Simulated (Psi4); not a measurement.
**Molecular dynamics of SiHCl₂O₂ (part 1 of 2)**

The run: molecular dynamics of SiHCl₂O₂, multiplicity 2, SMILES [O][Si](O)(Cl)Cl. Method and program: HF/def2-TZVP, UHF (Psi4 1.11).

The geometry comes from this level: PBE0-D4/def2-TZVP.

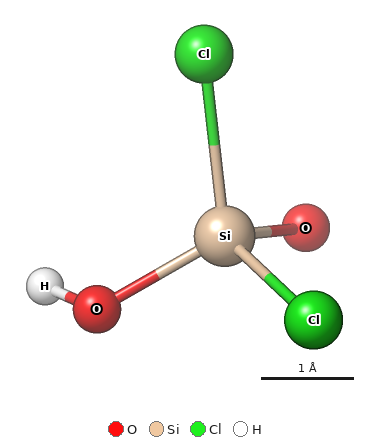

Fig. 1: The structure as given in the input (ball-and-stick view, seen at a tilt). Bond lengths as drawn: Cl–Si 2.01 to 2.03 Å, H–O 0.96 Å and O–Si 1.62 to 1.65 Å.

## Input file (run.py)
```python
import numpy as np
from ase.calculators.psi4 import Psi4
from ase.io import read
from ase import units
from ase.md.velocitydistribution import MaxwellBoltzmannDistribution, Stationary
from ase.md.verlet import VelocityVerlet

a = read('cl2ho2si.xyz')
calc = Psi4(atoms=a, method='scf', basis='def2-TZVP', memory='1600MB', num_threads=1, charge=0, multiplicity=2, label='psi4-calc', reference='uhf')
a.calc = calc

MaxwellBoltzmannDistribution(a, temperature_K=300.0, rng=np.random.default_rng(502))
Stationary(a)
dyn = VelocityVerlet(a, 1.0 * units.fs)
def show():
    ep, ek = a.get_potential_energy(), a.get_kinetic_energy()
    print(f'step {dyn.nsteps:3d}  Epot {ep:14.6f}  Ekin {ek:9.6f}  Etot {ep + ek:14.6f} eV  T {a.get_temperature():7.1f} K')
dyn.attach(show)
dyn.run(25)
```

## File cl2ho2si.xyz
```
6
Cl2HO2Si
O     -1.226100     0.180900     1.211600
Si    -0.270900     0.041200    -0.123700
O      1.051900    -0.855800     0.114900
Cl    -1.218400    -0.789200    -1.696000
Cl     0.111400     2.012000    -0.434200
H      1.594100    -0.653200     0.881200
```

Command:
```bash
python run.py
```

## Output
```
gradient() will perform analytic gradient computation.

   => Loading Basis Set <=

    Name: DEF2-TZVP
    Role: ORBITAL
    Keyword: BASIS

         ---------------------------------------------------------
                                   SCF
                              UHF Reference
                        1 Threads,   1525 MiB Core
         ---------------------------------------------------------

  ==> Geometry <==

    Molecular point group: c1
    Full point group: C1

    Geometry (in Angstrom), charge = 0, multiplicity = 2:

       Center              X                  Y                   Z               Mass
    ------------   -----------------  -----------------  -----------------  -----------------
         O           -0.826850111796    -0.103587866316     1.596730942023    15.994914619570
         SI           0.117928238759    -0.183964331113     0.277643789912    27.976926534650
         O            1.287585394228    -1.199787464279     0.512807767801    15.994914619570
         CL          -0.874244249783    -1.065330224168    -1.270714410204    34.968852682000
         CL           0.509269898833     1.835904849048     0.054688460519    34.968852682000
         H            2.077784404293    -0.944585419930     1.005651572584     1.007825032230

  Running in c1 symmetry.

  Rotational constants: A =      0.11151  B =      0.06272  C =      0.05426 [cm^-1]
  Rotational constants: A =   3342.90387  B =   1880.39563  C =   1626.65408 [MHz]
  Nuclear repulsion =  365.785315082817363

  Charge       = 0
  Multiplicity = 2
  Electrons    = 65
  Nalpha       = 33
  Nbeta        = 32

  ==> Algorithm <==

  SCF Algorithm Type is DF.
  DIIS enabled.
  MOM disabled.
  Fractional occupation disabled.
  Guess Type is SAD.
  Energy threshold   = 1.00e-08
  Density threshold  = 1.00e-08
  Integral threshold = 1.00e-12

  ==> Primary Basis <==

  Basis Set: DEF2-TZVP
    Blend: DEF2-TZVP
    Number of shells: 65
    Number of basis functions: 179
    Number of Cartesian functions: 204
    Spherical Harmonics?: true
    Max angular momentum: 3

   => Loading Basis Set <=

    Name: (DEF2-TZVP AUX)
    Role: JKFIT
    Keyword: DF_BASIS_SCF

  ==> Integral Setup <==

  DFHelper Memory: AOs need 0.135 GiB; user supplied 1.118 GiB.
  SCF_SUBTYPE=INCORE selected. In-core MEM_DF algorithm will be used.
  Using in-core AOs.

  ==> MemDFJK: Density-Fitted J/K Matrices <==

    J tasked:                   Yes
    K tasked:                   Yes
    wK tasked:                   No
    Memory [MiB]:              1144
    Algorithm:                 Core
    Schwarz Cutoff:           1E-12
    Mask sparsity (%):       5.2620
    Fitting Condition:        1E-10

   => Auxiliary Basis Set <=

  Basis Set: (DEF2-TZVP AUX)
    Blend: DEF2-UNIVERSAL-JKFIT
    Number of shells: 170
    Number of basis functions: 556
    Number of Cartesian functions: 671
    Spherical Harmonics?: true
    Max angular momentum: 4

  Minimum eigenvalue in the overlap matrix is 2.6214385779E-03.
  Reciprocal condition number of the overlap matrix is 4.7645885181E-04.
    Using symmetric orthogonalization.

  ==> Pre-Iterations <==

  SCF Guess: Superposition of Atomic Densities via on-the-fly atomic UHF (no occupation information).

   -------------------------
    Irrep   Nso     Nmo
   -------------------------
     A        179     179
   -------------------------
    Total     179     179
   -------------------------

  ==> Iterations <==

                           Total Energy        Delta E     RMS |[F,P]|

   @DF-UHF iter SAD: -1357.62728421839415   -1.35763e+03   0.00000e+00
   @DF-UHF iter   1: -1358.08972597504339   -4.62442e-01   4.37694e-03 DIIS/ADIIS
   @DF-UHF iter   2: -1358.15579251377221   -6.60665e-02   4.76973e-03 DIIS/ADIIS
   @DF-UHF iter   3: -1358.44492154461909   -2.89129e-01   8.74870e-04 DIIS/ADIIS
   @DF-UHF iter   4: -1358.48218821118871   -3.72667e-02   5.69932e-04 DIIS/ADIIS
   @DF-UHF iter   5: -1358.49836645787036   -1.61782e-02   2.31663e-04 DIIS/ADIIS
   @DF-UHF iter   6: -1358.50122294638754   -2.85649e-03   8.49839e-05 DIIS
   @DF-UHF iter   7: -1358.50162894919913   -4.06003e-04   5.68235e-05 DIIS
   @DF-UHF iter   8: -1358.50181266084337   -1.83712e-04   2.57063e-05 DIIS
   @DF-UHF iter   9: -1358.50187710918226   -6.44483e-05   2.06903e-05 DIIS
   @DF-UHF iter  10: -1358.50192579575423   -4.86866e-05   1.83678e-05 DIIS
   @DF-UHF iter  11: -1358.50200742676793   -8.16310e-05   1.55856e-05 DIIS
   @DF-UHF iter  12: -1358.50209000113546   -8.25744e-05   1.33242e-05 DIIS
   @DF-UHF iter  13: -1358.50213618959447   -4.61885e-05   1.25155e-05 DIIS
   @DF-UHF iter  14: -1358.50217090048727   -3.47109e-05   1.21770e-05 DIIS
   @DF-UHF iter  15: -1358.50222168181654   -5.07813e-05   1.17471e-05 DIIS
   @DF-UHF iter  16: -1358.50241034643022   -1.88665e-04   1.10080e-05 DIIS
   @DF-UHF iter  17: -1358.50245442151549   -4.40751e-05   1.01944e-05 DIIS
   @DF-UHF iter  18: -1358.50260767125701   -1.53250e-04   1.01593e-05 DIIS
   @DF-UHF iter  19: -1358.50268238730814   -7.47161e-05   5.36802e-06 DIIS
   @DF-UHF iter  20: -1358.50274526178032   -6.28745e-05   3.89289e-05 DIIS
   @DF-UHF iter  21: -1358.50275269700728   -7.43523e-06   3.08566e-05 DIIS
   @DF-UHF iter  22: -1358.50275872199745   -6.02499e-06   2.52808e-05 DIIS
   @DF-UHF iter  23: -1358.50277123077740   -1.25088e-05   1.01130e-05 DIIS
   @DF-UHF iter  24: -1358.50277359680422   -2.36603e-06   1.43285e-06 DIIS
   @DF-UHF iter  25: -1358.50277372515120   -1.28347e-07   3.25315e-07 DIIS
   @DF-UHF iter  26: -1358.50277372796040   -2.80920e-09   8.85088e-08 DIIS
   @DF-UHF iter  27: -1358.50277372921960   -1.25920e-09   7.15035e-08 DIIS
   @DF-UHF iter  28: -1358.50277372958067   -3.61069e-10   4.19791e-08 DIIS
   @DF-UHF iter  29: -1358.50277372995515   -3.74484e-10   2.21608e-08 DIIS
   @DF-UHF iter  30: -1358.50277373005997   -1.04819e-10   1.07672e-08 DIIS
   @DF-UHF iter  31: -1358.50277373010385   -4.38831e-11   4.56459e-09 DIIS
  Energy and wave function converged.

  ==> Post-Iterations <==

   @Spin Contamination Metric:   6.752701679E-03
   @S^2 Expected:                7.500000000E-01
   @S^2 Observed:                7.567527017E-01
   @S   Expected:                5.000000000E-01
   @S   Observed:                5.000000000E-01

    Orbital Energies [Eh]
    ---------------------

    Alpha Occupied:

       1A   -104.857058     2A   -104.840947     3A    -68.894790
       4A    -20.642652     5A    -20.606637     6A    -10.586140
       7A    -10.570841     8A     -8.053200     9A     -8.051930
      10A     -8.051611    11A     -8.037456    12A     -8.036518
      13A     -8.036388    14A     -6.233015    15A     -4.341574
      16A     -4.341155    17A     -4.340674    18A     -1.419463
      19A     -1.389625    20A     -1.128416    21A     -1.107526
      22A     -0.802771    23A     -0.708825    24A     -0.683712
      25A     -0.636501    26A     -0.626428    27A     -0.575971
      28A     -0.565079    29A     -0.541302    30A     -0.506940
      31A     -0.496960    32A     -0.480091    33A     -0.475154

    Alpha Virtual:

      34A      0.113141    35A      0.155323    36A      0.184545
      37A      0.204841    38A      0.216320    39A      0.249226
      40A      0.287097    41A      0.294604    42A      0.300789
      43A      0.351666    44A      0.384774    45A      0.431511
      46A      0.455566    47A      0.482047    48A      0.487859
      49A      0.495609    50A      0.512329    51A      0.520517
      52A      0.558558    53A      0.567887    54A      0.573438
      55A      0.607010    56A      0.613852    57A      0.660681
      58A      0.664531    59A      0.683772    60A      0.686311
      61A      0.720359    62A      0.737465    63A      0.760766
      64A      0.795273    65A      0.820527    66A      0.833546
      67A      0.855696    68A      0.884359    69A      0.907969
      70A      0.915252    71A      0.945122    72A      0.986926
      73A      1.128458    74A      1.173695    75A      1.231999
      76A      1.243320    77A      1.283917    78A      1.312756
      79A      1.335211    80A      1.354285    81A      1.368004
      82A      1.423532    83A      1.433087    84A      1.491471
      85A      1.541914    86A      1.589579    87A      1.644742
      88A      1.779250    89A      1.799085    90A      1.808318
      91A      1.847877    92A      1.851728    93A      1.914062
      94A      1.970595    95A      2.088088    96A      2.092151
      97A      2.098713    98A      2.119900    99A      2.148042
     100A      2.167571   101A      2.173751   102A      2.197490
     103A      2.215234   104A      2.227919   105A      2.249950
     106A      2.276957   107A      2.288933   108A      2.344474
     109A      2.377103   110A      2.383527   111A      2.388807
     112A      2.394694   113A      2.409066   114A      2.413628
     115A      2.467090   116A      2.478221   117A      2.498240
     118A      2.528150   119A      2.538861   120A      2.568844
     121A      2.582498   122A      2.590375   123A      2.609314
     124A      2.616450   125A      2.688917   126A      2.740985
     127A      2.799587   128A      2.852148   129A      2.885454
     130A      2.985524   131A      3.050168   132A      3.132055
     133A      3.136252   134A      3.184746   135A      3.196990
     136A      3.277202   137A      3.310624   138A      3.376773
     139A      3.779500   140A      3.932170   141A      4.239476
     142A      5.484396   143A      5.488060   144A      5.516563
     145A      5.525056   146A      5.543543   147A      5.567620
     148A      5.590836   149A      5.615406   150A      5.629479
     151A      5.712777   152A      5.752817   153A      5.849503
     154A      5.886188   155A      6.654748   156A      6.704292
     157A      6.734247   158A      6.855348   159A      6.885005
     160A      6.976724   161A      7.009173   162A      7.046455
     163A      7.081347   164A      7.132550   165A      7.179194
     166A      7.304784   167A      7.514759   168A      7.566466
     169A     11.469046   170A     11.497540   171A     11.509375
     172A     11.517695   173A     11.538514   174A     11.865410
     175A     12.375942   176A     25.606892   177A     25.742449
     178A     44.882655   179A     45.065740

    Beta Occupied:

       1A   -104.856486     2A   -104.840953     3A    -68.895252
       4A    -20.606304     5A    -20.604661     6A    -10.585585
       7A    -10.570850     8A     -8.052072     9A     -8.051296
      10A     -8.050605    11A     -8.037523    12A     -8.036460
      13A     -8.036402    14A     -6.233680    15A     -4.342021
      16A     -4.341949    17A     -4.341425    18A     -1.407393
      19A     -1.247702    20A     -1.122084    21A     -1.106219
      22A     -0.799013    23A     -0.675662    24A     -0.625293
      25A     -0.618527    26A     -0.563978    27A     -0.553983
      28A     -0.529172    29A     -0.504585    30A     -0.495938
      31A     -0.477331    32A     -0.473990

    Beta Virtual:

      33A      0.038711    34A      0.114433    35A      0.157564
      36A      0.190272    37A      0.213703    38A      0.233087
      39A      0.249836    40A      0.290885    41A      0.298972
      42A      0.304558    43A      0.355164    44A      0.391104
      45A      0.436436    46A      0.460134    47A      0.489145
      48A      0.496517    49A      0.507203    50A      0.516207
      51A      0.521559    52A      0.563855    53A      0.575064
      54A      0.582049    55A      0.610498    56A      0.625396
      57A      0.661705    58A      0.675074    59A      0.687730
      60A      0.709103    61A      0.728755    62A      0.742833
      63A      0.767649    64A      0.796274    65A      0.823742
      66A      0.838337    67A      0.878414    68A      0.891559
      69A      0.916897    70A      0.919357    71A      0.950911
      72A      1.002281    73A      1.129530    74A      1.175384
      75A      1.234496    76A      1.246327    77A      1.285660
      78A      1.321129    79A      1.344054    80A      1.362603
      81A      1.377001    82A      1.428126    83A      1.435116
      84A      1.495928    85A      1.550902    86A      1.594485
      87A      1.650381    88A      1.789612    89A      1.800103
      90A      1.836428    91A      1.851890    92A      1.896550
      93A      1.939972    94A      1.972375    95A      2.091282
      96A      2.094728    97A      2.105812    98A      2.125105
      99A      2.150776   100A      2.171404   101A      2.184039
     102A      2.200968   103A      2.220488   104A      2.233672
     105A      2.251741   106A      2.285360   107A      2.294885
     108A      2.355791   109A      2.383501   110A      2.390186
     111A      2.394837   112A      2.397717   113A      2.411253
     114A      2.416393   115A      2.471141   116A      2.482285
     117A      2.499636   118A      2.528647   119A      2.540739
     120A      2.569519   121A      2.585030   122A      2.597450
     123A      2.616722   124A      2.619850   125A      2.693069
     126A      2.742646   127A      2.811184   128A      2.858186
     129A      2.887423   130A      2.987968   131A      3.053456
     132A      3.147985   133A      3.156954   134A      3.194447
     135A      3.270499   136A      3.291360   137A      3.342445
     138A      3.380543   139A      3.802620   140A      3.939474
     141A      4.240542   142A      5.521440   143A      5.528704
     144A      5.551481   145A      5.553053   146A      5.562258
     147A      5.601395   148A      5.627141   149A      5.630443
     150A      5.648203   151A      5.724138   152A      5.758452
     153A      5.852463   154A      5.887890   155A      6.663484
     156A      6.783403   157A      6.811385   158A      6.861292
     159A      6.896911   160A      6.993807   161A      7.021266
     162A      7.086717   163A      7.106133   164A      7.159087
     165A      7.192491   166A      7.309953   167A      7.515757
     168A      7.572329   169A     11.469223   170A     11.497852
     171A     11.509763   172A     11.518472   173A     11.538621
     174A     11.865916   175A     12.375867   176A     25.607341
     177A     25.742729   178A     44.902702   179A     45.066206

    Final Occupation by Irrep:
              A
    DOCC [    32 ]
    SOCC [     1 ]
    NA   [    33 ]
    NB   [    32 ]

  @DF-UHF Final Energy: -1358.50277373010385

   => Energetics <=

    Nuclear Repulsion Energy =            365.7853150828173625
    One-Electron Energy =               -2608.2244295217165018
    Two-Electron Energy =                 883.9363407087953419
    Total Energy =                      -1358.5027737301038542

  UHF NO Occupations:
  HONO-2 :   31  A 1.9993016
  HONO-1 :   32  A 1.9981792
  HONO-0 :   33  A 1.0000000
  LUNO+0 :   34  A 0.0018208
  LUNO+1 :   35  A 0.0006984
  LUNO+2 :   36  A 0.0004553
  LUNO+3 :   37  A 0.0003816

Computation Completed

Properties will be evaluated at   0.000000,   0.000000,   0.000000 [a0]

Properties computed using the SCF density matrix

 Multipole Moments:

 ------------------------------------------------------------------------------------
     Multipole            Electronic (a.u.)      Nuclear  (a.u.)        Total (a.u.)
 ------------------------------------------------------------------------------------

 L = 1.  Multiply by 2.5417464519 to convert [e a0] to [Debye]
 Dipole X            :         -1.3587566            2.2867539            0.9279973
 Dipole Y            :          1.6612670           -1.6012029            0.0600641
 Dipole Z            :         -1.8435021            2.0721474            0.2286453
 Magnitude           :                                                    0.9576353

 ------------------------------------------------------------------------------------

	total time  =         10 seconds =       0.17 minutes
```

Cost: the Psi4 run behind this (6 atoms in its input) took 7.2 min of wall time on one thread of AMD EPYC 7R43 (Zen 3). The host was shared with other jobs, which can slow a run.
